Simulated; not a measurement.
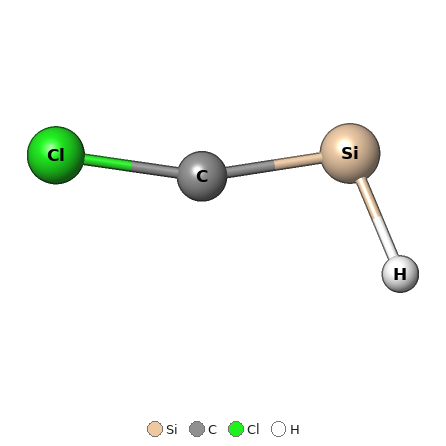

Computed geometry: PBE-D4/def2-SVP optimisation. No frequency run is at hand to confirm it as a minimum. Level of theory: RKS PBE-D4/def2-SVP.

Computed properties:

The species is CHClSi.
- dipole moment: 0.54 D

Run time: the run behind this (4 atoms in its input) needed 12 s of wall time on 2 threads of Arm Neoverse V1. The host was shared with other jobs. The program was a development build.
